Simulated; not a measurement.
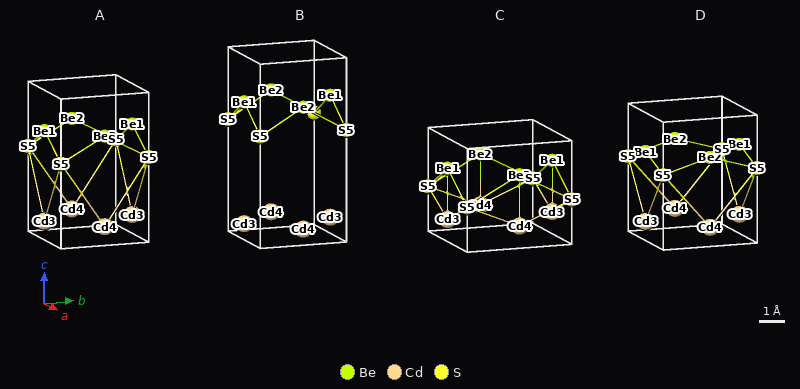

4 geometries from one relaxation of crystalline Be2Cd2S (a generated structure, set up in P4mm) (coarse preliminary run), in shuffled order. The picture is a ball-and-stick view of the cell of the calculation, seen slightly off an axis.

All numbers below come from DFT PBE, scalar-relativistic, plane waves, PAW. Settings: plane-wave cutoff 420 eV; k-point mesh 4 × 4 × 4; occupations gaussian; smearing width 0.1 eV; no spin polarisation; cell and atoms relaxed; force threshold 0.04 eV/Å; at most 70 steps.

Question: Order the frames from highest to lowest energy.

Answer: C, D, A, B. They are steps 0, 5, 14, 25, at +4.188 eV per cell of the calculation, +1.019 eV per cell of the calculation, +0.266 eV per cell of the calculation relative to the last. After 22 accepted moves (25 points after the start) the energy has fallen by 4.188 eV per cell of the calculation. Largest force component: 3.1 eV/Å at the start, 0.009 eV/Å at the end. The pressure goes from 16.05 to 0.04 GPa. At 3 points the geometry stayed and the basis and grid were re-selected for the new cell (energy shift of 0.202 eV per cell of the calculation at most each time). S5 moves most relative to the cell: 1.35 Å along +c. Largest moves by element: S 1.35 Å, Cd 0.98 Å, Be 0.31 Å. The drawn cell changes as follows: a = b 4.596 → 3.783 Å (−17.7 %), c 4.347 → 7.735 Å (+77.9 %); the volume changes by +20.5 %. Near-neighbour distances that change, for instance: Be1–Cd3 2.152 → 5.115 Å, Cd3–S5 2.487 → 4.447 Å, Cd3–Cd4 3.250 → 2.675 Å, Be1–Cd3 (another image) 2.195 → 2.619 Å. Bonds break: Be1–Cd3 (2.15 → 5.12 Å), Be2–Cd4 (2.15 → 5.12 Å), Cd3–S5 (2.49 → 4.45 Å), Cd4–S5 (2.49 → 4.45 Å). The space group stays P4mm (No. 99).

Timing: the PBE cell relaxation behind this (5 atoms in its input) took 78 s (wall time) on one thread of Intel Xeon 6975P-C (Granite Rapids), with a peak memory of 0.44 GiB. The command was `dft run input.yaml --threads 1 --pin off --max-ram 2560MiB --backend cpu --events-out ev --progress --plain --runs-dir out`. The host was shared, so the time is rough. The program was a development build.
